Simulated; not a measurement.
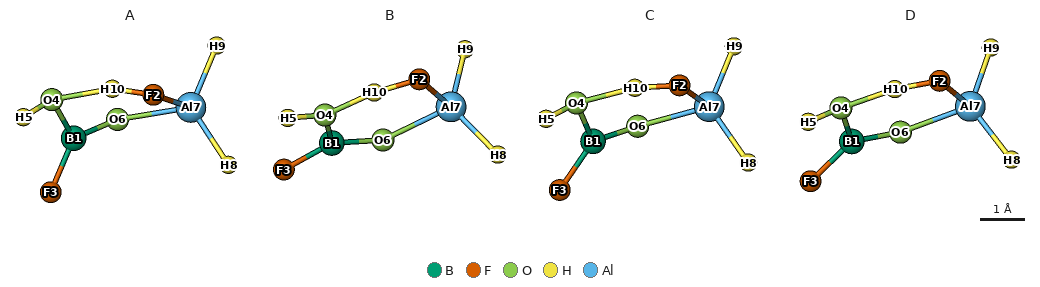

4 geometries from one relaxation of AlBH4O2F2, in shuffled order. A ball-and-stick model, seen at a tilt.

The run was meant to prepare an end point of a later path (reaction) calculation, from a guessed geometry; whether the relaxed structure still is that end point isn't judged here.

The calculation used RKS PBE-D4/def2-SVP. (no spin polarisation; force threshold 0.03 eV/Å; at most 50 steps)

Order the frames from highest to lowest energy.

Answer. A, C, D, B. They are steps 0, 2, 4, 12, at +0.575 eV, +0.213 eV, +0.055 eV relative to the last. The energy falls by 0.575 eV in 10 accepted moves (12 points after the start). Largest force component: 2.5 eV/Å at the start, 0.027 eV/Å at the end. The line search rejected the trial steps at points 8, 11 of the run, counted from 0. The forces were under the threshold at step 10 (counted from 0), but the run went on from there. The atom that moves furthest after the best rigid fit is F3 (0.98 Å). By element the largest moves are F 0.98 Å, O 0.50 Å, H 0.43 Å, B 0.17 Å, Al 0.11 Å. Among the contacts that change: O4–H10 1.455 → 1.295 Å, F2–H10 0.965 → 1.080 Å, F2–Al7 1.978 → 1.923 Å, B1–O6 1.358 → 1.313 Å. Among the angles between lasting bonds that change: F2–Al7–O6 82.3° → 93.4°, B1–O6–Al7 125.6° → 131.8°, B1–O4–H5 113.4° → 119.2°.

Time and hardware: the PBE-D4/def2-SVP relaxation behind this (10 atoms in its input) took 14 s on 4 threads of Arm Neoverse V2, with a peak memory of 0.16 GiB. Launch command: `dft run input.yaml --threads 4 --pin off --max-ram 5120MiB --backend cpu --events-out ev --progress --plain --runs-dir out`. The host was shared, and the program was a development build.
